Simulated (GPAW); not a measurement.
# 1T-NiCl2 monolayer: simulated STM images

Wanted: filled- and empty-state images of 1T-NiCl2 monolayer, with its work function.

Program: GPAW 26.7.0. Level of theory: GPAW, PAW setups; layer in a repeated cell with vacuum, relaxation of atoms and in-plane cell, in the first sound run; inputs show where later runs differ. Results are calculated unless marked as measured.

**1. Set-up**

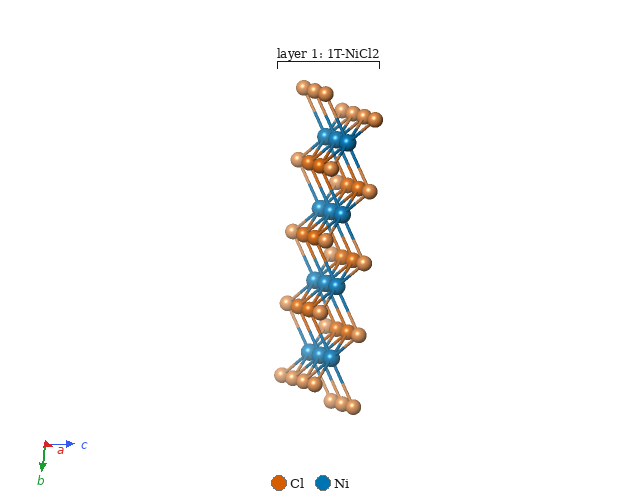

The cell as given, from the side, with the c axis across the page (chlorine orange, nickel blue). 2×3×1 cells are drawn. Some periodic images of atoms are drawn too.

The cell holds 3 atoms: 2 Cl and 1 Ni. Its edges and angles: a = 3.500 Å, b = 3.500 Å, c = 19.829 Å, α = 90.0°, β = 90.0°, γ = 120.0°. Vacuum lies along c.

**2. Relaxation**

Forces are removed first; all later runs use this geometry.

run.py reads:

```python
import json
import numpy as np
from ase import Atoms
from ase.filters import FrechetCellFilter
from ase.optimize import BFGS
from gpaw import GPAW, PW

slab = Atoms(
    ['Cl', 'Ni', 'Cl'],
    positions=[
        [1.75000, 1.01036, 9.00000],
        [0.00000, 0.00000, 9.91443],
        [-0.00000, 2.02073, 10.82887]],
    cell=[[3.5, 0.0, 0.0], [-1.75, 3.03109, 0.0], [0.0, 0.0, 19.8289]],
    pbc=[True, True, True],
    magmoms=[0.0, 2.0, 0.0])

slab.calc = GPAW(mode=PW(600), xc='PBE', kpts={'size': (9, 9, 1), 'gamma': True},
                 occupations={'name': 'fermi-dirac', 'width': 0.05}, nbands='160%',
                 convergence={'density': 1e-05}, maxiter=200,
                 symmetry={'tolerance': 1e-3}, txt='slab.txt')
result = {}
# The in-plane cell is free; stress needs a cell that repeats along all three vectors
path = []
opt = BFGS(FrechetCellFilter(slab, mask=[1, 1, 0, 0, 0, 1]), maxstep=0.2)
opt.attach(lambda: path.append((slab.get_potential_energy(), slab.positions.tolist(), slab.get_forces().tolist())))
result['relaxed'] = bool(opt.run(fmax=0.02, steps=45))
result['path'] = path
result['cell'] = slab.cell.tolist()
print('in-plane lattice', slab.cell.cellpar().round(4)[[0, 1, 5]])
energy = slab.get_potential_energy()
fermi = slab.calc.get_fermi_level()
v = slab.calc.get_electrostatic_potential().mean((0, 1)) - fermi
n = slab.calc.get_pseudo_density().mean((0, 1))
L = slab.cell[2, 2]
z = np.arange(len(v)) * L / len(v)
low, high = slab.positions[:, 2].min(), slab.positions[:, 2].max()
below, above = np.interp([low - 6.8, high + 6.8], z, v)
slopes = [np.interp(x, z, np.gradient(v, z)) for x in (low - 6.8, high + 6.8)]
eps = np.array([[slab.calc.get_eigenvalues(k, s) for k in range(len(slab.calc.get_ibz_k_points()))]
                for s in range(slab.calc.get_number_of_spins())]) - fermi
top, bottom = eps[eps < 0].max(), eps[eps > 0].min()
dipole = slab.get_dipole_moment()[2]
print(f'energy {energy:.4f} eV, Fermi level {fermi:.4f} eV, dipole {dipole:.5f} e A')
print(f'potential 6.8 A off the faces, from the Fermi level: lower {below:.4f} eV, upper {above:.4f} eV')
print(f'slope of the potential there: lower {slopes[0]:.5f}, upper {slopes[1]:.5f} eV/A')
print(f'nearest levels on the mesh: {top:.4f} and {bottom:.4f} eV')
print('magnetic moment', round(slab.get_magnetic_moment(), 3))
result.update(energy=energy, fermi=fermi, dipole=dipole, below=below, above=above, slopes=slopes, edges=[top, bottom],
              z=z.tolist(), v=v.tolist(), n=n.tolist(), positions=slab.positions.tolist(),
              forces=slab.get_forces(apply_constraint=False).tolist(), moments=slab.get_magnetic_moments().tolist())
json.dump(result, open('result.json', 'w'))
```

Launch:

```bash
$ OMP_NUM_THREADS=1 OPENBLAS_NUM_THREADS=1 python run.py
```

The program printed:

```text
Step          Energy          fmax
BFGS:    0      -11.120878        4.578755
BFGS:    1      -11.812417        3.253636
BFGS:    2      -12.548084        1.091640
BFGS:    3      -12.632849        0.488301
BFGS:    4      -12.654755        0.530528
BFGS:    5      -12.672195        0.570660
BFGS:    6      -12.702432        0.516027
BFGS:    7      -12.729632        0.318057
BFGS:    8      -12.743275        0.140129
BFGS:    9      -12.745570        0.023250
BFGS:   10      -12.745771        0.002076
in-plane lattice [  3.4983   3.4983 120.    ]
energy -12.7458 eV, Fermi level -3.2868 eV, dipole -0.00029 e A
potential 6.8 A off the faces, from the Fermi level: lower 6.0372 eV, upper 6.0382 eV
slope of the potential there: lower -0.00026, upper -0.00027 eV/A
nearest levels on the mesh: -0.5790 and 0.6459 eV
magnetic moment 2.0
```

Elapsed: 18 min, on 1 thread of Intel Xeon Platinum 8259CL at 2.50GHz (Skylake/Cascade Lake), shared host; peak memory 0.47 GiB.

Numbers from this step:

- dipole along the normal: -2.88e-4 e·Å
- levels nearest the Fermi level on the mesh: -0.5790, 0.6459 eV from the Fermi level
- site moments: 0.1334, 1.489, 0.1334 μB
- sum of the site moments: 1.756 μB

Electrostatic potential energy of an electron (without an applied field's), less the Fermi level, planar mean against z:

```csv
z (Å),"electrostatic potential energy of an electron (without an applied field's), less the Fermi level, planar mean (eV)"
0,6.04
2,6.04
4,6.04
6,6.03
8,0.480
10,-8.08
12,2.87
14,6.04
16,6.04
18,6.04
```

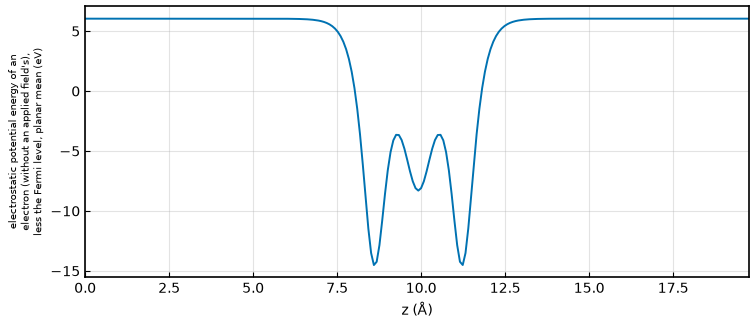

Electrostatic potential energy of an electron (without an applied field's), less the Fermi level, planar mean against z.

The pseudo valence density, planar mean by z:

```
z (Å)  pseudo valence density, planar mean (e/Å³)
    5                                      1.6e-5
    6                                      4.3e-4
    7                                      0.0124
    8                                       0.291
    9                                       0.495
   10                                        1.84
   11                                       0.484
   12                                       0.191
   13                                     0.00689
   14                                      2.4e-4
   15                                      9.4e-6
```

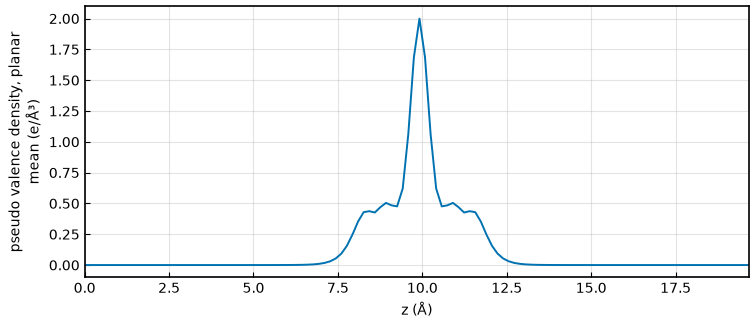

Pseudo valence density, planar mean against z.

Site moment by atom:

| atom | site moment (μB) |
| --- | --- |
| Cl1 | 0.13 |
| Ni2 | 1.49 |
| Cl3 | 0.13 |

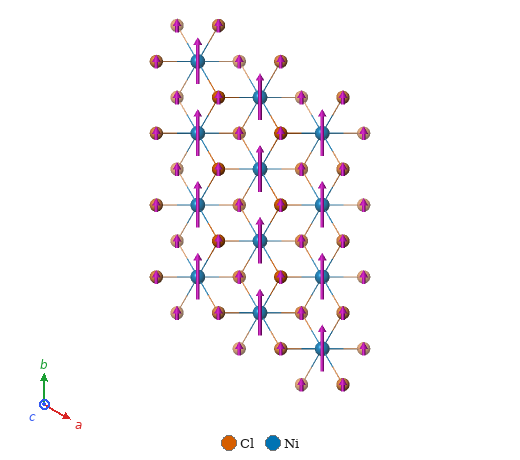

Site moment as arrows, the longest 1.49 μB. Up and down stand for the sign. Arrows give size and sign along the axis of quantisation, drawn up and down the page. Each arrow also spans its atom, so small moments look longer than they are. 2×3×1 cells are drawn. Some periodic images of atoms are drawn too.

The relaxation lowered the energy of the cell by 1.62 eV (energies extrapolated to zero smearing; the optimiser's log prints free energies). The largest force left on a free atom is 4.5e-4 eV/Å.

**3. Plane waves, PBE**

With the geometry fixed, the planar mean of the potential gives the vacuum level on each side.

This step: GPAW, PAW setups; slab in vacuum (GPAW 26.7.0).

The cell differs from the one that the last finished run ended in (c 19.829 → 20.622 Å).

run.py reads:

```python
import json
import numpy as np
from ase import Atoms
from ase.dft.stm import STM
from gpaw import GPAW, PW

slab = Atoms(
    ['Cl', 'Ni', 'Cl'],
    positions=[
        [1.74914, 1.00986, 9.00000],
        [-0.00000, 0.00000, 10.31107],
        [0.00000, 2.01974, 11.62214]],
    cell=[[3.49828, -0.0, 0.0], [-1.74914, 3.0296, 0.0], [0.0, 0.0, 20.6221]],
    pbc=[True, True, False],
    magmoms=[0.0, 2.0, 0.0])

slab.calc = GPAW(mode=PW(400), xc='PBE', kpts={'size': (9, 9, 1), 'gamma': True},
                 occupations={'name': 'fermi-dirac', 'width': 0.05}, nbands='160%',
                 convergence={'density': 1e-05}, maxiter=200,
                 poissonsolver={'dipolelayer': 'xy'},
                 symmetry={'tolerance': 1e-3}, txt='slab.txt')
result = {}
energy = slab.get_potential_energy()
fermi = slab.calc.get_fermi_level()
v = slab.calc.get_electrostatic_potential().mean((0, 1)) - fermi
n = slab.calc.get_pseudo_density().mean((0, 1))
L = slab.cell[2, 2]
z = np.arange(len(v)) * L / len(v)
low, high = slab.positions[:, 2].min(), slab.positions[:, 2].max()
below, above = np.interp([low - 6.8, high + 6.8], z, v)
slopes = [np.interp(x, z, np.gradient(v, z)) for x in (low - 6.8, high + 6.8)]
eps = np.array([[slab.calc.get_eigenvalues(k, s) for k in range(len(slab.calc.get_ibz_k_points()))]
                for s in range(slab.calc.get_number_of_spins())]) - fermi
top, bottom = eps[eps < 0].max(), eps[eps > 0].min()
dipole = slab.get_dipole_moment()[2]
print(f'energy {energy:.4f} eV, Fermi level {fermi:.4f} eV, dipole {dipole:.5f} e A')
print(f'potential 6.8 A off the faces, from the Fermi level: lower {below:.4f} eV, upper {above:.4f} eV')
print(f'slope of the potential there: lower {slopes[0]:.5f}, upper {slopes[1]:.5f} eV/A')
print(f'nearest levels on the mesh: {top:.4f} and {bottom:.4f} eV')
print('magnetic moment', round(slab.get_magnetic_moment(), 3))
result.update(energy=energy, fermi=fermi, dipole=dipole, below=below, above=above, slopes=slopes, edges=[top, bottom],
              z=z.tolist(), v=v.tolist(), n=n.tolist(), positions=slab.positions.tolist(),
              forces=slab.get_forces(apply_constraint=False).tolist(), moments=slab.get_magnetic_moments().tolist())

# Images need the states of the whole zone, up to time reversal
slab.calc = slab.calc.fixed_density(symmetry={'point_group': False}, txt='states.txt', nbands='280%',
                                    convergence={'bands': 'CBM+2.3'})
stm = STM(slab)
result['stm'] = []
for bias in [-1.5, 2.0]:
    height = high + 4.0
    current = stm.get_averaged_current(bias, height)
    x, y, h = stm.scan(bias, current)
    i, f = divmod(height / L * stm.ldos.shape[2], 1)
    I = abs((1 - f) * stm.ldos[:, :, int(i)] + f * stm.ldos[:, :, int(i) + 1])
    print(f'bias {bias} V: mean current at 4.0 A {current:.4e}, corrugation {np.ptp(h):.4f} A')
    result['stm'].append(dict(bias=bias, current=current, h=(h - high).tolist(), I=I.tolist()))
json.dump(result, open('result.json', 'w'))
```

The program printed:

```text
energy -12.6452 eV, Fermi level -3.3905 eV, dipole 0.00040 e A
potential 6.8 A off the faces, from the Fermi level: lower 6.0396 eV, upper 6.0331 eV
slope of the potential there: lower -0.00001, upper 0.00001 eV/A
nearest levels on the mesh: -0.5792 and 0.6461 eV
magnetic moment 2.0
bias -1.5 V: mean current at 4.0 A 1.5967e-06, corrugation 0.1826 A
bias 2.0 V: mean current at 4.0 A 1.6376e-06, corrugation 0.1323 A
```

Wall time 4.8 min (1 thread); peak memory 0.54 GiB.

This step gave:

```yaml
dipole_along_the_normal: 4.03e-4 e·Å
levels_nearest_the_fermi_level_on_the_mesh: -0.5792, 0.6461 eV from the Fermi level
upper_work_function: 6.033 eV
lower_work_function: 6.040 eV
site_moments: 0.1321, 1.489, 0.1321 μB
corrugation_minus_1p5: 0.1826 Å
corrugation_2: 0.1323 Å
upper_ionisation_energy: 6.612 eV
sum_of_the_site_moments: 1.753 μB
```

Electrostatic potential energy of an electron (without an applied field's), less the Fermi level, planar mean against z:

```
z (Å)  electrostatic potential energy of an electron (without an applied field's), less the Fermi level, planar mean (eV)
    0                                                                                                                6.04
    2                                                                                                                6.04
    4                                                                                                                6.04
    6                                                                                                                6.04
    8                                                                                                                4.55
   10                                                                                                               -5.96
   12                                                                                                               -5.02
   14                                                                                                                6.02
   16                                                                                                                6.03
   18                                                                                                                6.03
   20                                                                                                                6.03
```

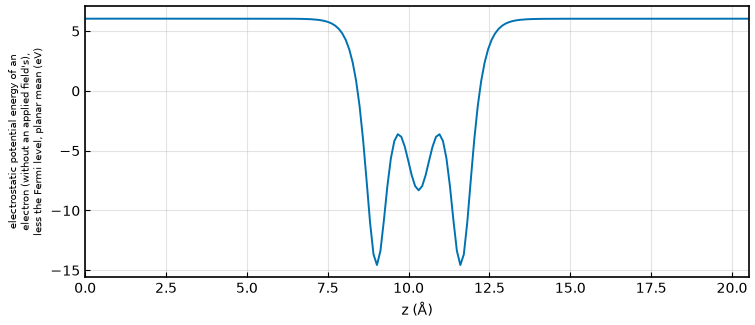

Electrostatic potential energy of an electron (without an applied field's), less the Fermi level, planar mean against z.

Pseudo valence density, planar mean against z:

```
z (Å)  pseudo valence density, planar mean (e/Å³)
    6                                      1.1e-4
    8                                      0.0974
   10                                        1.17
   12                                       0.410
   14                                      9.0e-4
   16                                           0
```

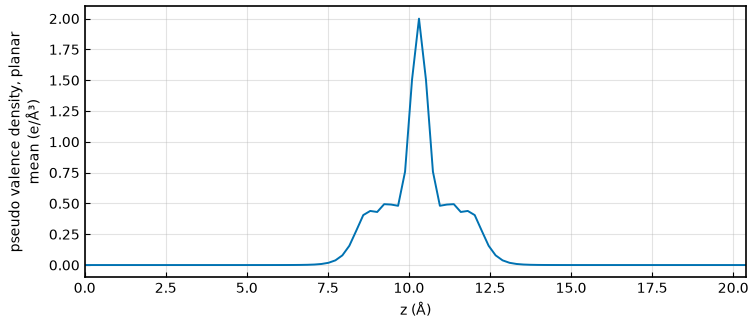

Pseudo valence density, planar mean against z.

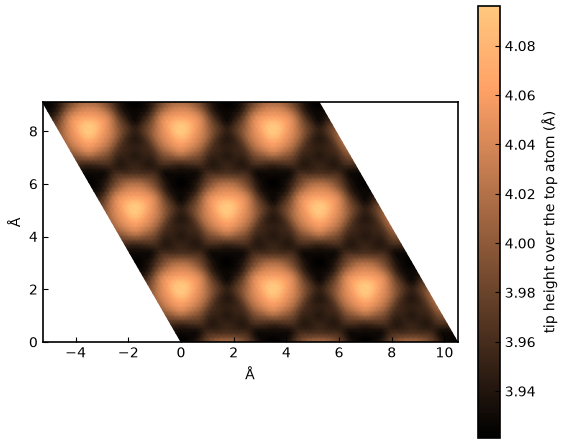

Tip height over the top atom over a1 and a2. Sample bias -1.5 V, constant current at the mean current 4.0 Å over the top atom. The cell is repeated, with its origin at the lower left corner.

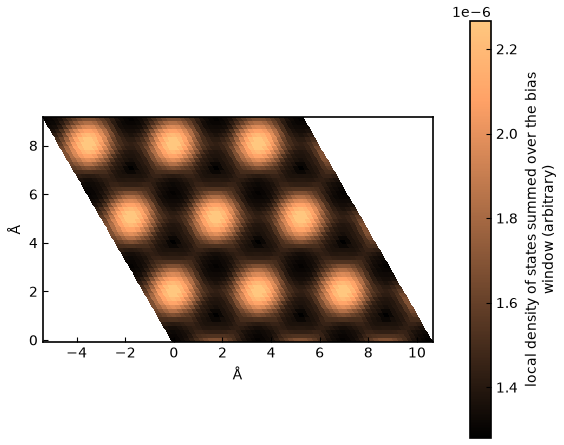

Local density of states summed over the bias window over a1 and a2. Sample bias -1.5 V, constant height 4.0 Å over the top atom. The cell is repeated, with its origin at the lower left corner.

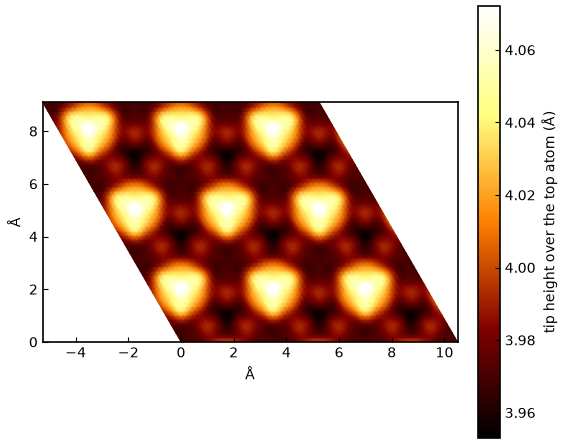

Tip height over the top atom over a1 and a2. Sample bias 2 V, constant current at the mean current 4.0 Å over the top atom. The cell is repeated, with its origin at the lower left corner.

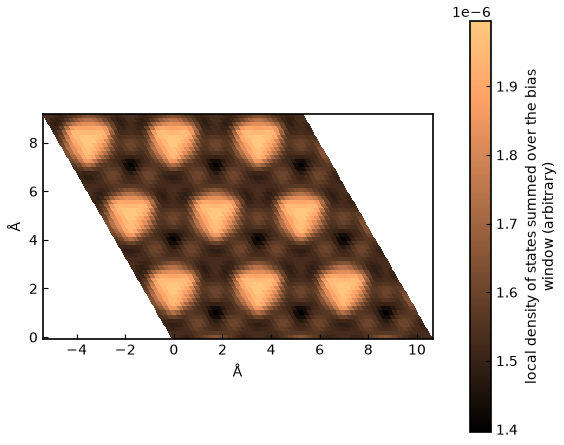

Local density of states summed over the bias window over a1 and a2. Sample bias 2 V, constant height 4.0 Å over the top atom. The cell is repeated, with its origin at the lower left corner.

The layer is gapped, so the Fermi level lies somewhere inside the gap, set by smearing and numerics, and these work functions are no property of the material; the band edges below the vacuum level are. The potential is flat to 8.9e-6 eV/Å where it is read, so the vacuum is wide enough.

**4. A changed run**

One more run, with changed settings.

Changes to run.py since step 3:

```diff
@@ -3,3 +3,2 @@
 from ase import Atoms
-from ase.dft.stm import STM
 from gpaw import GPAW, PW
@@ -16,5 +15,5 @@
 
-slab.calc = GPAW(mode=PW(400), xc='PBE', kpts={'size': (9, 9, 1), 'gamma': True},
+slab.calc = GPAW(mode=PW(400), xc='PBE', kpts={'size': (1, 1, 1), 'gamma': True},
                  occupations={'name': 'fermi-dirac', 'width': 0.05}, nbands='160%',
-                 convergence={'density': 1e-05}, maxiter=200,
+                 convergence={'density': 1e-05}, maxiter=100,
                  poissonsolver={'dipolelayer': 'xy'},
@@ -43,16 +42,2 @@
               forces=slab.get_forces(apply_constraint=False).tolist(), moments=slab.get_magnetic_moments().tolist())
-
-# Images need the states of the whole zone, up to time reversal
-slab.calc = slab.calc.fixed_density(symmetry={'point_group': False}, txt='states.txt', nbands='280%',
-                                    convergence={'bands': 'CBM+2.3'})
-stm = STM(slab)
-result['stm'] = []
-for bias in [-1.5, 2.0]:
-    height = high + 4.0
-    current = stm.get_averaged_current(bias, height)
-    x, y, h = stm.scan(bias, current)
-    i, f = divmod(height / L * stm.ldos.shape[2], 1)
-    I = abs((1 - f) * stm.ldos[:, :, int(i)] + f * stm.ldos[:, :, int(i) + 1])
-    print(f'bias {bias} V: mean current at 4.0 A {current:.4e}, corrugation {np.ptp(h):.4f} A')
-    result['stm'].append(dict(bias=bias, current=current, h=(h - high).tolist(), I=I.tolist()))
 json.dump(result, open('result.json', 'w'))
```

The program printed:

```text
energy -6.3600 eV, Fermi level -3.1272 eV, dipole 0.00040 e A
potential 6.8 A off the faces, from the Fermi level: lower 5.9001 eV, upper 5.8936 eV
slope of the potential there: lower -0.00001, upper 0.00001 eV/A
nearest levels on the mesh: -0.7655 and 0.7643 eV
magnetic moment 2.0
```

Run time: 12 s. Hardware: 1 thread; peak memory 0.19 GiB.

The run finished. A setting was moved off its sound value on purpose, so it serves as a test and not as the result.

The fault put into the input: one k-point (kpts = [1, 1]).

Side by side:

```
                    quantity  this run  sound run  difference
    upper work function (eV)    5.8936     6.0331      -0.139
    lower work function (eV)    5.9001     6.0396      -0.139
upper ionisation energy (eV)    6.6591     6.6123      0.0468
sum of the site moments (μB)    1.6423     1.7531      -0.111
```

One result that differs is the sum of the site moments, 1.64 μB against 1.75 μB.

**5. Outcome**

```json
{
  "work function, upper and lower face (Fermi level placed in the gap by the smearing)": "6.033 and 6.040 eV",
  "ionisation energy from the upper face (highest filled level on the mesh)": "6.61 eV",
  "electron affinity from the upper face (lowest empty Kohn-Sham level on the mesh)": "5.39 eV",
  "dipole along the normal": "4.0e-4 e Å",
  "corrugation at -1.5 V": "0.183 Å",
  "corrugation at 2 V": "0.132 Å"
}
```

The corrugation at constant current is largest at -1.5 V, where the tip height varies by 0.18 Å over the cell. Negative sample bias images filled states, positive bias empty ones. The levels nearest the Fermi level on the mesh lie 1.23 eV apart, so the slab is gapped there: the smearing puts the Fermi level inside the gap, and from either face the ionisation energy is the work function plus 0.58 eV. Both are Kohn-Sham levels on the mesh, and semilocal gaps are too small, so the affinity tends to come out too large and the ionisation energy too small. The images are of Tersoff-Hamann type: an s-wave tip, no tip-sample forces, heights closer than in a microscope. Biases count from a Fermi level whose place in the gap is arbitrary, so only their reach past the band edges has a meaning. The small printed dipole stands for a step of -6.9 meV from the lower to the upper face, and the probes find -6.5 meV; values this small are near the numerical noise of both. One magnetic start was tried; another order may lie lower. The layer's cell and atoms come from the relaxation; spin-orbit coupling and temperature are left out.

[Logs are printed without paths, hosts, clocks, repeated set-up lines and the standing remarks that a program may print on its own settings, such as how far it seeks lower states.]

[Hosts, paths, dates, database ids (printed as entryN), source tags and the programs' standing remarks are cut or masked in the printed files.]
